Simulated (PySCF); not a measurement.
**C₆H₁₄OSi₂: NMR shielding calculation**

The run: NMR shielding calculation of C₆H₁₄OSi₂. Method and program: GIAO wB97X/cc-pVDZ NMR shielding, non-relativistic, gas phase (PySCF 2.14.0).

The geometry comes from this level: GFN2-xTB. Figures and captions count atoms from 1; the log counts them from 0 in places.

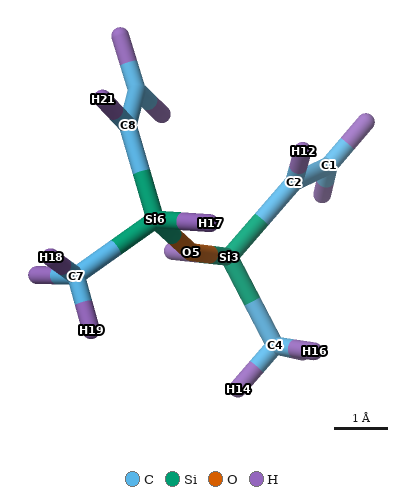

*The structure as given in the input (stick view, seen at a tilt; atoms are numbered from 1 in the order of the input).*

Results in brief

| quantity | value |
| --- | --- |
| outcome | converged |
| total energy | −891.236508 hartree |
| HOMO | −9.90 eV |
| LUMO | 2.06 eV |
| dipole moment | 0.29 D |
| isotropic shielding, C | 61.7 to 199.7 ppm |
| isotropic shielding, Si | 438.9 to 439.9 ppm |
| isotropic shielding, O | 310.0 ppm |
| isotropic shielding, H | 25.3 to 32.0 ppm |
| hardware | 1 CPU thread, shared host |
| wall time | 48 s |
| peak memory | 1.2 GiB |

The input
```
{"job": {"xc": "wB97X", "basis": "cc-pVDZ", "kind": "nmr", "pop": false}, "charge": 0, "multiplicity": 1}
C      1.916688     2.568600     1.563361
C      1.061476     1.584639     1.333425
Si     1.388330     0.108987     0.202454
C      2.695157    -1.051822     0.944157
O      0.009242    -0.739614     0.059608
Si    -1.570958    -1.085289    -0.075579
C     -1.748483    -2.480046    -1.351857
C     -2.541627     0.436350    -0.627038
C     -2.017000     1.629229    -0.858972
H      2.889698     2.590311     1.098868
H      1.694595     3.396604     2.220069
H      0.095410     1.619911     1.825576
H      1.752739     0.541555    -1.153645
H      2.875773    -1.905950     0.298307
H      3.639623    -0.534655     1.081605
H      2.383671    -1.432994     1.912944
H     -1.997001    -1.506510     1.266165
H     -2.787266    -2.773887    -1.466286
H     -1.188744    -3.359950    -1.049372
H     -1.380635    -2.176994    -2.328428
H     -3.610122     0.313402    -0.762397
H     -0.959599     1.807082    -0.738470
H     -2.605721     2.478025    -1.175155
```

The first line tells a small driver script what to run in PySCF; the rest is the geometry in Å.

Launched with:
```bash
OMP_NUM_THREADS=1 python <driver script> task.json out
```

What the program printed
```
coarse grid: 19536 points
cycle   1  E = -891.0847765909  dE =  1.129e+00  |g| = 7.520e-01  |ddm| = 8.338e+00
cycle   2  E = -891.0803585207  dE =  4.418e-03  |g| = 8.260e-01  |ddm| = 2.110e+00
cycle   3  E = -891.2040030978  dE = -1.236e-01  |g| = 7.344e-02  |ddm| = 9.843e-01
cycle   4  E = -891.2052842528  dE = -1.281e-03  |g| = 3.002e-02  |ddm| = 1.632e-01
cycle   5  E = -891.2055357189  dE = -2.515e-04  |g| = 3.720e-03  |ddm| = 7.059e-02
cycle   6  E = -891.2055397031  dE = -3.984e-06  |g| = 1.750e-03  |ddm| = 1.249e-02
final grid: 177520 points
cycle   7  E = -891.2365005027  dE = -9.975e-05  |g| = 4.815e-03  |ddm| = 7.818e-02
cycle   8  E = -891.2365046070  dE = -4.104e-06  |g| = 3.681e-03  |ddm| = 1.622e-02
cycle   9  E = -891.2365075130  dE = -2.906e-06  |g| = 6.353e-04  |ddm| = 6.163e-03
cycle  10  E = -891.2365075959  dE = -8.285e-08  |g| = 3.674e-04  |ddm| = 1.964e-03
cycle  11  E = -891.2365076274  dE = -3.153e-08  |g| = 4.512e-05  |ddm| = 6.207e-04
cycle  12  E = -891.2365076281  dE = -6.839e-10  |g| = 2.436e-05  |ddm| = 1.236e-04
```

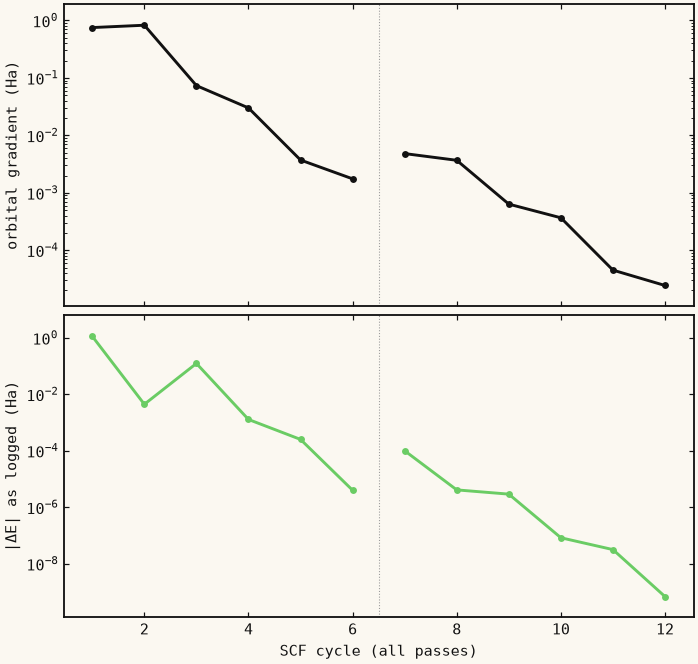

*Convergence of the self-consistent field: orbital gradient and size of the energy change against the SCF cycle. The dotted line marks the change from a coarse to the final integration grid.*

The first 6 cycles use a coarse grid, the final grid takes over at cycle 7, and the field converges after 12 cycles in all.

```
converged SCF energy = -891.2365076281

GIAO shielding tensors (ppm)
atom      isotropic    diamagn.    paramagn.     s11        s22        s33       span
  0 C       69.095     253.309    -184.214    -53.201     73.517    186.969    240.170
  1 C       61.663     257.001    -195.338    -50.873     59.439    176.423    227.296
  2 Si     438.908     888.959    -450.051    393.665    439.464    483.594     89.928
  3 C      198.188     245.464     -47.276    187.536    201.835    205.194     17.659
  4 O      309.967     393.749     -83.782    261.404    325.469    343.030     81.626
  5 Si     439.887     888.686    -448.799    396.156    438.184    485.321     89.165
  6 C      199.669     245.411     -45.741    190.816    201.682    206.510     15.694
  7 C       64.788     255.183    -190.396    -46.035     57.492    182.906    228.941
  8 C       68.762     257.160    -188.399    -50.984     70.307    186.962    237.946
  9 H       25.921      32.178      -6.257     21.658     25.394     30.712      9.054
 10 H       25.539      29.291      -3.752     21.945     25.240     29.434      7.489
 11 H       25.305      35.276      -9.971     21.174     25.612     29.129      7.955
 12 H       26.365      34.920      -8.555     22.924     25.173     30.998      8.074
 13 H       31.401      30.712       0.690     27.265     29.263     37.675     10.410
 14 H       31.935      29.214       2.721     27.619     29.268     38.919     11.299
 15 H       31.435      30.847       0.588     27.995     29.236     37.074      9.079
 16 H       26.533      32.946      -6.412     22.806     25.085     31.709      8.903
 17 H       31.966      28.027       3.939     27.703     28.899     39.294     11.591
 18 H       31.438      30.418       1.020     27.239     29.374     37.700     10.462
 19 H       31.559      31.648      -0.089     28.012     29.550     37.114      9.103
 20 H       25.645      29.072      -3.427     23.506     25.601     27.828      4.322
 21 H       25.630      39.373     -13.743     22.665     25.336     28.890      6.225
 22 H       25.473      28.825      -3.352     22.973     24.996     28.450      5.477
```

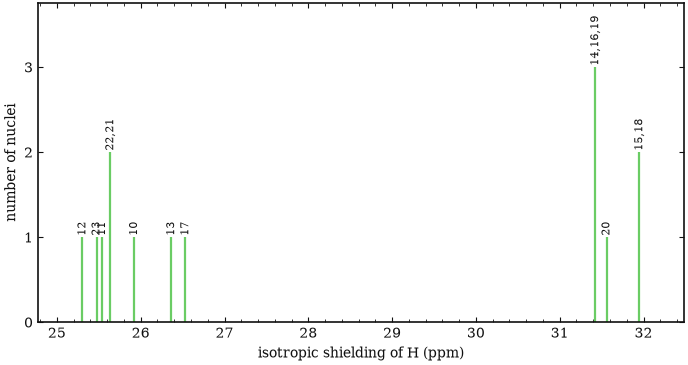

*Isotropic shieldings of the hydrogen nuclei in this fixed geometry, labelled by atom number; shielding grows to the right, so chemical shift grows to the left.*

The least shielded is H12 (25.3 ppm), the most shielded H18 (32.0 ppm).

Hardware used: one thread of Arm Neoverse V2. The machine was shared with other jobs.
